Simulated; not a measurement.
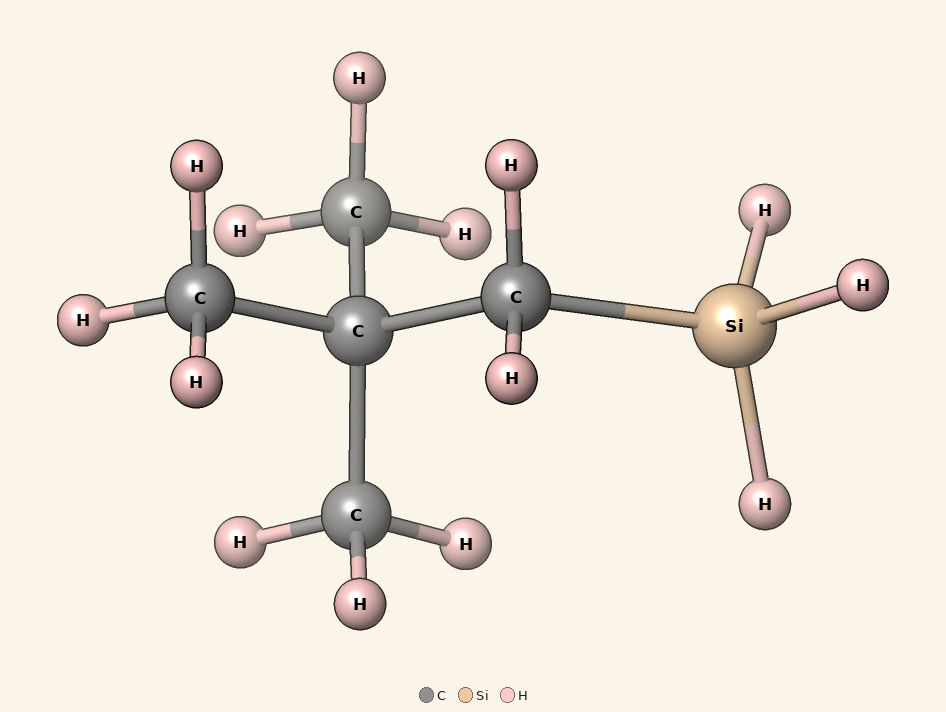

Orthographic view. Depth is shown by fading: the farther an atom, the more it takes the colour of the background. The geometry was computed by an optimisation with PBE-D4/def2-SVP. No frequency run is at hand to confirm it as a minimum.

### Give the standard InChI.

InChI=1S/C5H14Si/c1-5(2,3)4-6/h4H2,1-3,6H3

Run time: the calculation behind this (20 atoms in its input) took 17 s of wall time on 2 threads of AMD EPYC 7R13. The host was shared with other jobs. The program was a development build.
